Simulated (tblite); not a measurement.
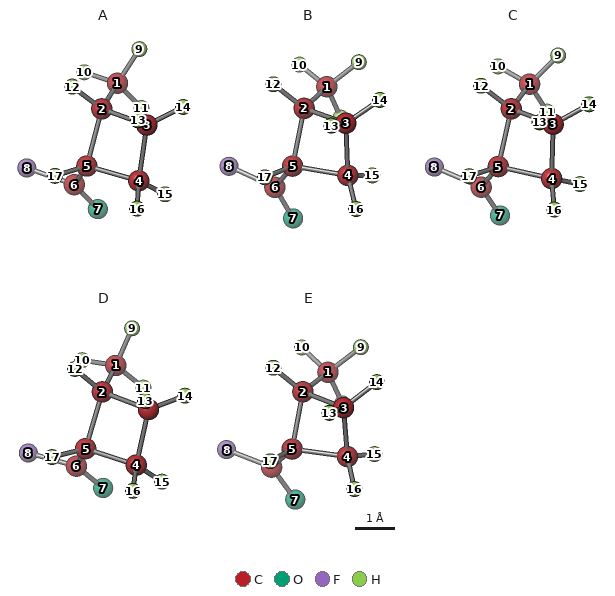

5 geometries from one relaxation of C6H9FO, in shuffled order. Style: ball-and-stick. Shown from a free direction.

Level of theory: tblite 0.8.0, GFN2-xTB geometry optimisation, gas phase. 

Question: Order the frames from highest to lowest energy.

Answer: E, B, C, A, D. They are steps 0, 11, 22, 32, 60, at +23.4 kcal/mol, +5.03 kcal/mol, +2.69 kcal/mol, +0.87 kcal/mol relative to the last. The largest move after the best rigid fit is that of H15, 0.86 Å. By element the largest moves are H 0.86 Å, O 0.53 Å, C 0.43 Å, F 0.20 Å. Among the contacts that change: C6–O7 1.226 → 1.180 Å, C4–C5 1.492 → 1.536 Å, C1–H9 1.130 → 1.088 Å, C5–H17 1.120 → 1.091 Å. Among the angles between lasting bonds that change: C5–C6–F8 122.6° → 110.6°, C5–C6–O7 118.8° → 130.6°, C3–C4–H16 107.5° → 115.9°. Among other motions, torsion angles change about C1–C2 by about 35°, C2–C5 by about 30°, C5–C6 by about 25°. Over 60 geometry steps the energy falls by 23.4 kcal/mol. The run took 1.2 s on 1 thread of Intel(R) Xeon(R) Processor @ 2.50GHz (shared host).
